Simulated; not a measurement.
# Honeycomb InP bilayer from above and from the side

Honeycomb InP bilayer; a = 4.207 Å in the plane. This is the relaxed structure, by PBE with D3(BJ) dispersion.

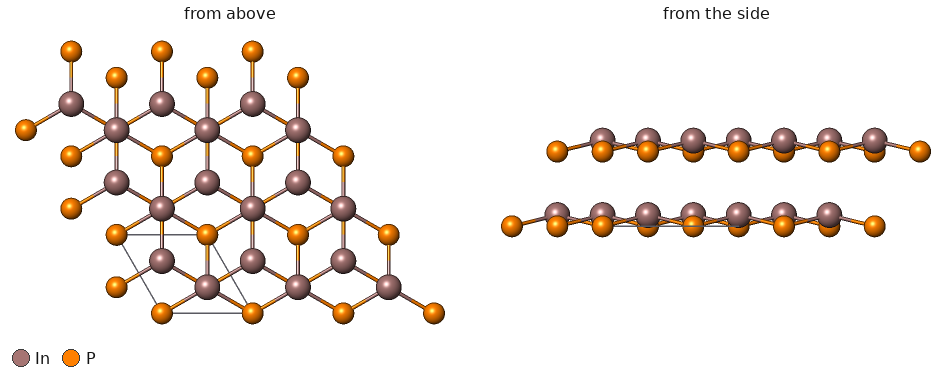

Two layers lie on one another. The gap between them, from the highest nuclei of one to the lowest of the next, measures 2.95 Å, and no bonds cross it. The closest atoms on its two sides are 3.82 Å apart. Around each In lie three P, in a flat triangle, 2.48 Å away.

Measured cost: 41 s on 4 threads of Arm Neoverse V2, shared host (cell relaxation, PBE-D3(BJ), InP, 4 atoms, k-mesh 12×12×1, cutoff 420 eV).
